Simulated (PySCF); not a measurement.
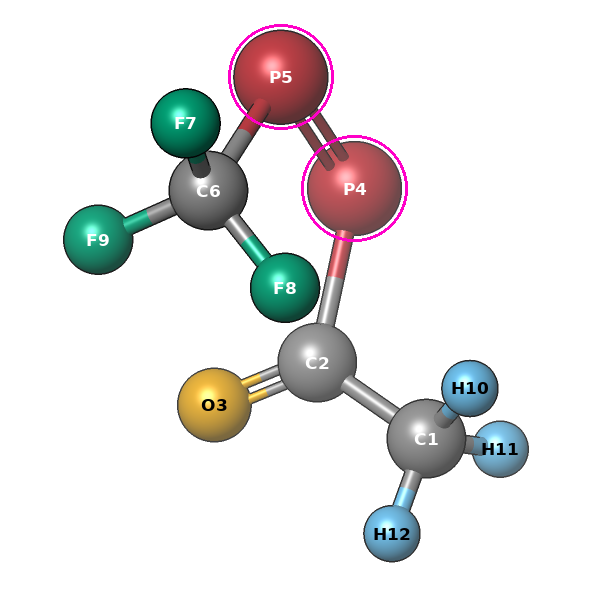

Distant atoms are faded towards the background colour. Circles mark the stereogenic atoms. The computed structure is the end point of a PBE0-D3(BJ)/def2-SVP optimisation. No frequency run is at hand to confirm it as a minimum.

**What are the Cahn–Ingold–Prelog descriptors?**

P4=P5: Z.

**Write the isomeric SMILES.**

CC(=O)/P=P\C(F)(F)F

Time and hardware: the PBE0-D3(BJ)/def2-SVP geometry optimisation behind this (12 atoms in its input) needed 1.7 min (wall time) on one thread of Arm Neoverse V2, with a peak memory of 0.59 GiB. The host was shared, so the time is rough.
